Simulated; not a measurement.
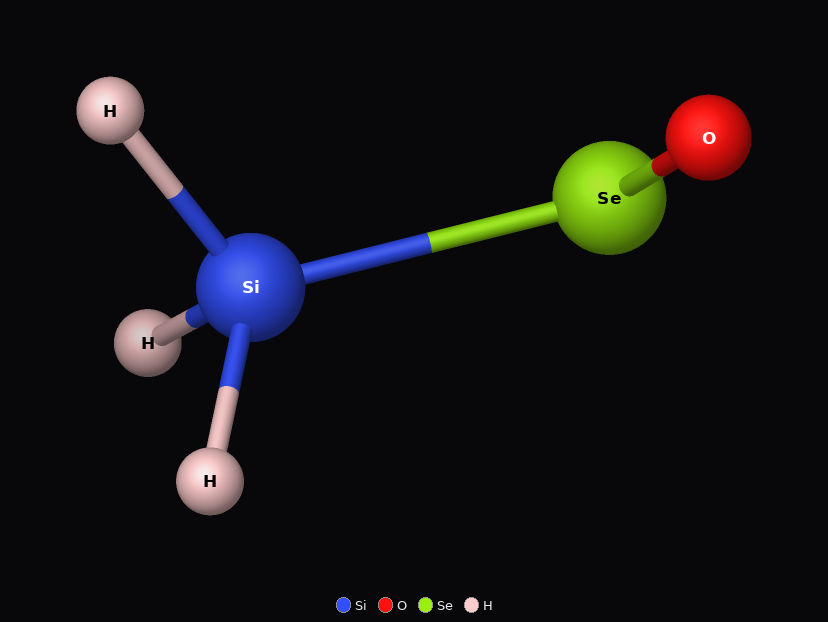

Every bond is drawn as one stick, whatever its order.

State: charge −1, singlet. Computed geometry: PBE-D4/def2-SVPD optimisation. No frequency run is at hand to confirm it as a minimum.

Q: Which formula does it have?

A: H₃OSeSi⁻, 6 atoms: 3 hydrogen, 1 oxygen, 1 selenium and 1 silicon.

Q: How many atoms are distinct by symmetry?

A: 5: 1 Si, 1 O, 1 Se, 1 H, 2 H.

Q: How many bonds of each kind are drawn?

A: 3 Si–H, 1 O–Se, 1 Se–Si. Sticks follow a distance rule.

The calculation behind this (6 atoms in its input) took 22 s of wall time on 2 threads of Arm Neoverse V1. The host was shared, and the program was a development build.
